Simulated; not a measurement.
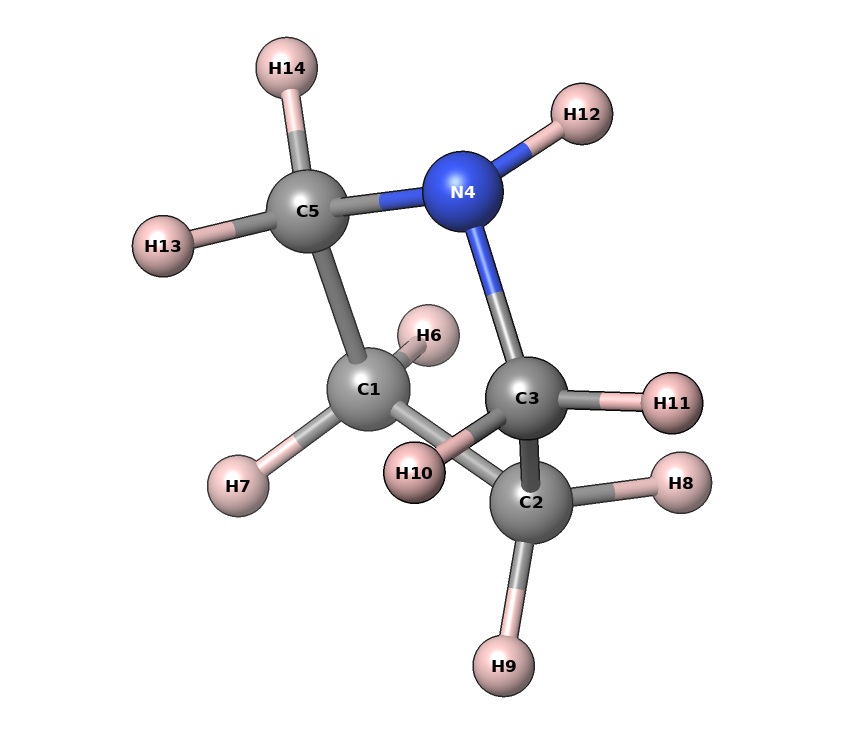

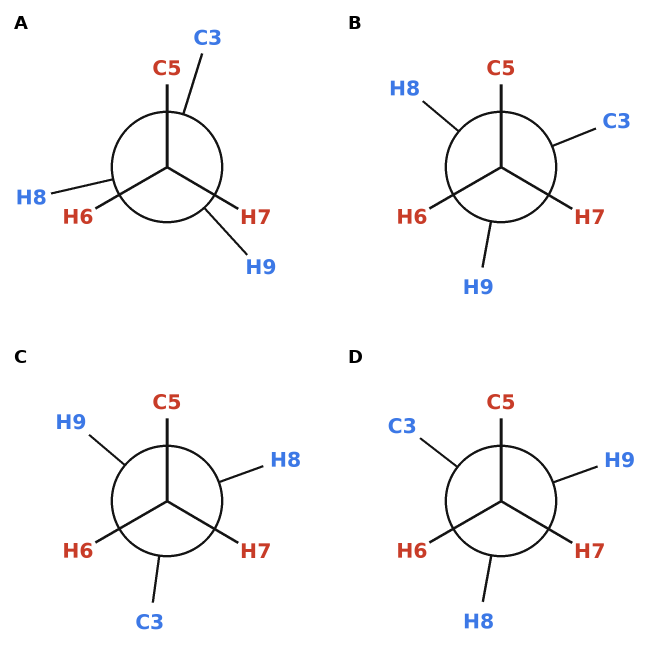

Atoms fade into the background with distance from the viewer. Bonds that would overlap in a projection are set slightly apart. Computed geometry: PBE-D4/def2-SVP optimisation. No frequency run is at hand to confirm it as a minimum.

> Which Newman projection shows the view along C1–C2, with C1 in front?

A. The torsion angle C5–C1–C2–C3 is 8°, synperiplanar (eclipsed).

Timing: the calculation behind this (14 atoms in its input) needed 8.5 s of wall time on 4 threads of AMD EPYC 7R43. The host was shared, so the time is rough. The program was a development build.
